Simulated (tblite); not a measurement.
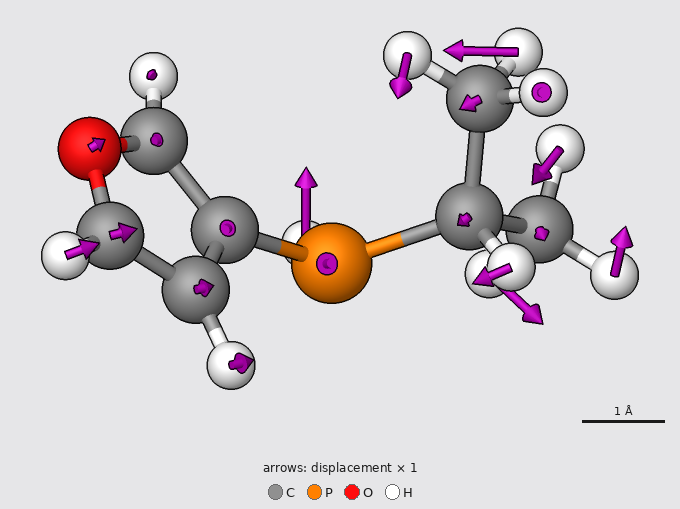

This is a relaxation of C₇H₁₁OP. The starting structure is drawn; purple arrows show the displacements, at their true length. The two geometries are superimposed by the best rigid fit.

Style: ball-and-stick. Shown at a tilt.

Computed with tblite, GFN2-xTB geometry optimisation, gas phase. 

**Atoms of which element are displaced furthest, and by how much?**

Hydrogen: up to 1.03 Å, against 0.43 Å for phosphorus.

**What did the optimiser do to the structure, and how much energy did it gain?**

An H atom moves most after the best rigid fit: 1.03 Å. By element the largest moves are H 1.03 Å, P 0.43 Å, C 0.36 Å, O 0.23 Å. Near-neighbour distances that change, for instance: C–P 1.822 → 1.880 Å, C–O 1.300 → 1.344 Å, C–C 1.382 → 1.425 Å, C–H 1.127 → 1.089 Å. Among the angles between lasting bonds that change: C–P–H 115.8° → 94.2°, C–P–C 116.5° → 99.2°, C–P–H 111.8° → 95.3°. Among other motions, torsion angles change about C–C by about 50°, C–C by about 45°. The energy falls by 1.962 eV in 93 geometry steps. The run took 0.72 s on 1 thread of Arm Neoverse V1 (shared host).
